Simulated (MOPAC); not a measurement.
**AM1 run of GeNH3Cl (SMILES [NH][GeH2][Cl])**

Aim: the adiabatic ionisation energy of GeNH3Cl at AM1, from 2 runs. 

The calculation is run with MOPAC 23.2.5.

11 further runs of the same task are left out: 1 that didn't finish, 10 set aside as unsound or not needed.

## 1. Starting point

GeNH3Cl: 6 atoms, total charge 0, spin state doublet. SMILES: `[NH][GeH2][Cl]`. All atoms were displaced at random from a relaxed shape. The run starts from this shape.

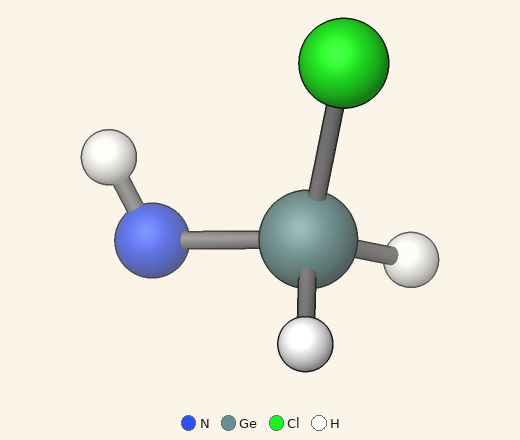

The structure, seen from a chosen angle (nitrogen blue, germanium teal, chlorine green, hydrogen white).

## 2. A geometry optimisation at AM1

File job.mop:

```
GNORM=0.02 UHF EF DISP CYCLES=300 GRADIENTS PRECISE AM1 AUX(PRECISION=9) THREADS=1
ClGeH3N
[NH][GeH2][Cl]
N     -0.544883 +1    -1.383547 +1    -0.266322 +1
Ge     0.415488 +1     0.177146 +1     0.104054 +1
Cl    -0.801012 +1     1.938203 +1    -0.106634 +1
H     -1.489213 +1    -1.158694 +1    -0.526571 +1
H      1.572614 +1     0.288937 +1    -0.864815 +1
H      0.883269 +1     0.095814 +1     1.585095 +1
```

Command:

```
$ mopac job.mop
```

job.out:

```text
MOPAC v23.2.5
AM1 CALCULATION RESULTS

 *  AM1        - The AM1 Hamiltonian to be used
 *  UHF        - UNRESTRICTED HARTREE-FOCK CALCULATION
 *  PRECISE    - TIGHTER CRITERIA TO BE USED
 *  EF         - USE EF ROUTINE FOR MINIMUM SEARCH
 *  THREADS=1  - MULTI-THREADING NOT USED
 *  CYCLES=    - DO A MAXIMUM OF 300 STEPS
 *  GNORM      - EXIT WHEN GRADIENT NORM DROPS BELOW 0.020
 *  AUX        - OUTPUT AUXILIARY INFORMATION
 *  GRADIENTS  - ALL GRADIENTS TO BE PRINTED
 *  DISP       - PRINT DISPERSION AND HYDROGEN BOND ENERGIES
GNORM=0.02 UHF EF DISP CYCLES=300 GRADIENTS PRECISE AM1 AUX(PRECISION=9) THREADS=1
 ClGeH3N
 [NH][GeH2][Cl]
   ATOM   CHEMICAL          X               Y               Z
  NUMBER   SYMBOL      (ANGSTROMS)     (ANGSTROMS)     (ANGSTROMS)

     1       N         -0.54488300  *  -1.38354700  *  -0.26632200  *
     2      Ge          0.41548800  *   0.17714600  *   0.10405400  *
     3      Cl         -0.80101200  *   1.93820300  *  -0.10663400  *
     4       H         -1.48921300  *  -1.15869400  *  -0.52657100  *
     5       H          1.57261400  *   0.28893700  *  -0.86481500  *
     6       H          0.88326900  *   0.09581400  *   1.58509500  *

          CARTESIAN COORDINATES

    NO.       ATOM           X           Y           Z

     1         N         -0.5449     -1.3835     -0.2663
     2        Ge          0.4155      0.1771      0.1041
     3        Cl         -0.8010      1.9382     -0.1066
     4         H         -1.4892     -1.1587     -0.5266
     5         H          1.5726      0.2889     -0.8648
     6         H          0.8833      0.0958      1.5851

           Empirical Formula: H3 N Ge Cl  =     6 atoms

      MOLECULAR POINT GROUP   :   Cs

          UHF CALCULATION, NO. OF ALPHA ELECTRONS =   10
                           NO. OF BETA  ELECTRONS =    9

          Geometry optimization using EF

          DIAGONAL MATRIX USED AS START HESSIAN

 CYCLE:     1 TIME:   0.000 TIME LEFT:  2.00D  GRAD.:    36.309 HEAT:  16.94618
 CYCLE:     2 TIME:   0.000 TIME LEFT:  2.00D  GRAD.:    52.628 HEAT:  16.86691
 CYCLE:     3 TIME:   0.000 TIME LEFT:  2.00D  GRAD.:    12.963 HEAT:  16.13169
 CYCLE:     4 TIME:   0.008 TIME LEFT:  2.00D  GRAD.:     8.517 HEAT:  16.02084
 CYCLE:     5 TIME:   0.000 TIME LEFT:  2.00D  GRAD.:     4.814 HEAT:  15.84297
 CYCLE:     6 TIME:   0.000 TIME LEFT:  2.00D  GRAD.:     4.869 HEAT:  15.77640
 CYCLE:     7 TIME:   0.000 TIME LEFT:  2.00D  GRAD.:     5.054 HEAT:  15.72914
 CYCLE:     8 TIME:   0.000 TIME LEFT:  2.00D  GRAD.:     4.221 HEAT:  15.66358
 CYCLE:     9 TIME:   0.000 TIME LEFT:  2.00D  GRAD.:     2.674 HEAT:  15.62183
 CYCLE:    10 TIME:   0.008 TIME LEFT:  2.00D  GRAD.:     1.414 HEAT:  15.61202
 CYCLE:    11 TIME:   0.000 TIME LEFT:  2.00D  GRAD.:     1.370 HEAT:  15.60924
 CYCLE:    12 TIME:   0.000 TIME LEFT:  2.00D  GRAD.:     1.780 HEAT:  15.60138
 CYCLE:    13 TIME:   0.000 TIME LEFT:  2.00D  GRAD.:     1.439 HEAT:  15.59680
 CYCLE:    14 TIME:   0.000 TIME LEFT:  2.00D  GRAD.:     0.620 HEAT:  15.59330
 CYCLE:    15 TIME:   0.008 TIME LEFT:  2.00D  GRAD.:     0.394 HEAT:  15.59258
 CYCLE:    16 TIME:   0.000 TIME LEFT:  2.00D  GRAD.:     0.366 HEAT:  15.59238
 CYCLE:    17 TIME:   0.000 TIME LEFT:  2.00D  GRAD.:     0.507 HEAT:  15.59189
 CYCLE:    18 TIME:   0.000 TIME LEFT:  2.00D  GRAD.:     0.116 HEAT:  15.59118
 CYCLE:    19 TIME:   0.008 TIME LEFT:  2.00D  GRAD.:     0.066 HEAT:  15.59116
 CYCLE:    20 TIME:   0.000 TIME LEFT:  2.00D  GRAD.:     0.055 HEAT:  15.59115
 CYCLE:    21 TIME:   0.000 TIME LEFT:  2.00D  GRAD.:     0.064 HEAT:  15.59114
 CYCLE:    22 TIME:   0.000 TIME LEFT:  2.00D  GRAD.:     0.056 HEAT:  15.59113
 CYCLE:    23 TIME:   0.000 TIME LEFT:  2.00D  GRAD.:     0.017 HEAT:  15.59112

     GRADIENT =  0.01738 IS LESS THAN CUTOFF =  0.02000

 -------------------------------------------------------------------------------
 GNORM=0.02 UHF EF DISP CYCLES=300 GRADIENTS PRECISE AM1 AUX(PRECISION=9) THREADS=1
 ClGeH3N
 [NH][GeH2][Cl]

     GEOMETRY OPTIMISED USING EIGENVECTOR FOLLOWING (EF).
     SCF FIELD WAS ACHIEVED

                              AM1 CALCULATION

          FINAL HEAT OF FORMATION =         15.59112 KCAL/MOL =      65.23323 KJ/MOL

          TOTAL ENERGY            =     -16226.42228 KCAL/MOL = ELECTRONIC ENERGY + CORE-CORE REPULSION
          ENERGY OF ATOMS         =      16242.01340 KCAL/MOL
                              SUM =         15.59112 KCAL/MOL
          DISPERSION ENERGY       =          0.00000 KCAL/MOL
                              SUM =         15.59112 KCAL/MOL = FINAL HEAT OF FORMATION

          TOTAL ENERGY            =       -703.64427 EV
          ELECTRONIC ENERGY       =      -1446.27031 EV
          CORE-CORE REPULSION     =        742.62604 EV
          COSMO AREA              =        108.72 SQUARE ANGSTROMS
          COSMO VOLUME            =         96.91 CUBIC ANGSTROMS

          GRADIENT NORM           =          0.01738          =       0.00709 PER ATOM
          IONIZATION POTENTIAL    =         10.812920 EV
          ALPHA SOMO LUMO (EV)    =        -11.396 -0.877
          BETA  SOMO LUMO (EV)    =        -10.813 -0.908
          NO. OF ALPHA ELECTRONS  =         10
          NO. OF BETA  ELECTRONS  =          9
          MOLECULAR WEIGHT        =        125.0734         POINT GROUP:  Cs

          MOLECULAR DIMENSIONS (Angstroms)

            Atom       Atom       Distance
            H     6    H     4     3.37842
           Cl     3    N     1     3.03703
            H     5    H     6     2.43548

          SCF CALCULATIONS        =         24

          WALL-CLOCK TIME         =      0.039 SECONDS
          COMPUTATION TIME        =      0.042 SECONDS

       FINAL  POINT  AND  DERIVATIVES

   PARAMETER     ATOM    TYPE            VALUE        GRADIENT
      1          1  N    CARTESIAN X    -0.591314     -0.002755  KCAL/ANGSTROM
      2          1  N    CARTESIAN Y    -1.306565      0.001398  KCAL/ANGSTROM
      3          1  N    CARTESIAN Z    -0.279794     -0.000062  KCAL/ANGSTROM
      4          2 Ge    CARTESIAN X     0.464318      0.003352  KCAL/ANGSTROM
      5          2 Ge    CARTESIAN Y     0.189883     -0.003643  KCAL/ANGSTROM
      6          2 Ge    CARTESIAN Z     0.125935     -0.002058  KCAL/ANGSTROM
      7          3 Cl    CARTESIAN X    -0.835431      0.003547  KCAL/ANGSTROM
      8          3 Cl    CARTESIAN Y     1.866507     -0.005162  KCAL/ANGSTROM
      9          3 Cl    CARTESIAN Z    -0.122186      0.005614  KCAL/ANGSTROM
     10          4  H    CARTESIAN X    -1.509654     -0.003741  KCAL/ANGSTROM
     11          4  H    CARTESIAN Y    -1.043682     -0.001977  KCAL/ANGSTROM
     12          4  H    CARTESIAN Z    -0.523469      0.003155  KCAL/ANGSTROM
     13          5  H    CARTESIAN X     1.583742      0.005413  KCAL/ANGSTROM
     14          5  H    CARTESIAN Y     0.241853      0.006258  KCAL/ANGSTROM
     15          5  H    CARTESIAN Z    -0.948844     -0.007256  KCAL/ANGSTROM
     16          6  H    CARTESIAN X     0.855408     -0.005816  KCAL/ANGSTROM
     17          6  H    CARTESIAN Y     0.058031      0.003126  KCAL/ANGSTROM
     18          6  H    CARTESIAN Z     1.622783      0.000607  KCAL/ANGSTROM

   ATOM   CHEMICAL          X               Y               Z
  NUMBER   SYMBOL      (ANGSTROMS)     (ANGSTROMS)     (ANGSTROMS)

     1       N         -0.59131361  *  -1.30656498  *  -0.27979357  *
     2      Ge          0.46431797  *   0.18988316  *   0.12593505  *
     3      Cl         -0.83543121  *   1.86650738  *  -0.12218574  *
     4       H         -1.50965447  *  -1.04368216  *  -0.52346852  *
     5       H          1.58374171  *   0.24185319  *  -0.94884438  *
     6       H          0.85540839  *   0.05803064  *   1.62278320  *

                             CARTESIAN COORDINATES

   1    N       -0.591313608    -1.306564981    -0.279793568
   2   Ge        0.464317969     0.189883164     0.125935048
   3   Cl       -0.835431205     1.866507378    -0.122185737
   4    H       -1.509654466    -1.043682162    -0.523468522
   5    H        1.583741707     0.241853191    -0.948844383
   6    H        0.855408395     0.058030642     1.622783203

           Empirical Formula: H3 N Ge Cl  =     6 atoms

      MOLECULAR POINT GROUP   :   Cs

          ALPHA EIGENVALUES
 -36.56407 -31.56411 -16.00585 -15.48295 -13.81874 -13.62646 -12.51817 -12.37686
 -11.58119 -11.39606  -0.87705   0.07094   0.19465   1.07580   4.70145

           BETA EIGENVALUES
 -36.55568 -28.93440 -15.77261 -15.10340 -13.48964 -13.36025 -12.31689 -11.65638
 -10.81292  -0.90770  -0.31434   0.53083   1.08635   1.31351   5.21035

              NET ATOMIC CHARGES AND DIPOLE CONTRIBUTIONS

  ATOM NO.   TYPE          CHARGE      No. of ELECS.   s-Pop       p-Pop
    1          N          -0.350147        5.3501     1.80135     3.54880
    2         Ge           0.681505        3.3185     0.90594     2.41255
    3         Cl          -0.344695        7.3447     1.98333     5.36136
    4          H           0.131986        0.8680     0.86801
    5          H          -0.059333        1.0593     1.05933
    6          H          -0.059316        1.0593     1.05932
 DIPOLE           X         Y         Z       TOTAL
 POINT-CHG.     2.245    -1.018     0.561     2.529
 HYBRID        -1.073     0.792    -0.250     1.357
 SUM            1.172    -0.227     0.311     1.234

          ATOMIC ORBITAL ELECTRON POPULATIONS

     Atom    s        px        py        pz
    1  N   1.80135   1.12976   1.40607   1.01296
    2 Ge   0.90594   0.81418   0.68085   0.91752
    3 Cl   1.98333   1.75791   1.62272   1.98072
    4  H   0.86801
    5  H   1.05933
    6  H   1.05932

                    (SZ)    =    0.500000
                    (S**2)  =    0.761584

          ATOMIC ORBITAL SPIN POPULATIONS

    Atom   Total    s     px     py     pz
         Atomic
    1  N  1.1037  0.024  0.111  0.062  0.906
    2 Ge -0.1398 -0.023 -0.042 -0.040 -0.036
    3 Cl -0.0014 -0.000  0.001 -0.001 -0.001
    4  H -0.0361 -0.036
    5  H  0.0369  0.037
    6  H  0.0367  0.037

 *                    *
 * JOB ENDED NORMALLY *
 *                    *

 TOTAL JOB TIME:             0.05 SECONDS

 == MOPAC DONE ==
```

It took 0.15 s on 1 thread of AMD EPYC 7B13 (Zen 3), shared host.

The path in brief:

| step | energy from the first frame kept (eV) | largest force (eV/Å) |
| --- | --- | --- |
| 0 | 0.0000 | 0.9947 |
| 1 | -0.0034 | 1.5494 |
| 2 | -0.0353 | 0.4830 |
| 3 | -0.0401 | 0.3019 |
| 4 | -0.0478 | 0.1272 |
| 5 | -0.0507 | 0.1549 |
| 6 | -0.0528 | 0.1641 |
| 7 | -0.0556 | 0.1140 |
| 8 | -0.0574 | 0.0733 |
| 9 | -0.0579 | 0.0405 |
| 10 | -0.0580 | 0.0431 |
| 11 | -0.0583 | 0.0477 |
| 12 | -0.0585 | 0.0346 |
| 13 | -0.0587 | 0.0151 |
| 14 | -0.0587 | 0.0090 |
| 15 | -0.0587 | 0.0084 |
| 16 | -0.0587 | 0.0127 |
| 17 | -0.0588 | 0.0035 |
| 18 | -0.0588 | 0.0018 |
| 19 | -0.0588 | 0.0014 |
| 20 | -0.0588 | 0.0017 |
| 21 | -0.0588 | 0.0016 |
| 22 | -0.0588 | 0.0005 |

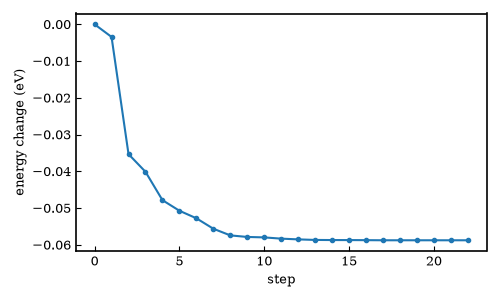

Energy along the run.

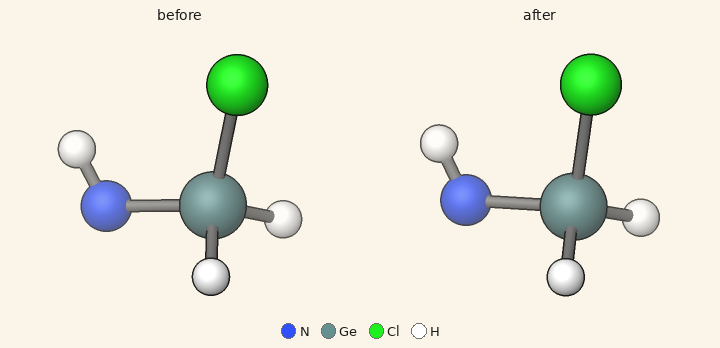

Before and after, at one scale.

After the run. Bond lengths: N1–Ge2 1.876 Å, Ge2–Cl3 2.136 Å, N1–H4 0.986 Å, Ge2–H5 1.553 Å, Ge2–H6 1.553 Å. Angles: N1–Ge2–Cl3 105.0°, N1–Ge2–H5 106.4°, N1–Ge2–H6 106.4°, Cl3–Ge2–H5 109.4°, Cl3–Ge2–H6 109.4°, Ge2–N1–H4 111.4°, H5–Ge2–H6 119.2°.

[end of part 1 of 2]
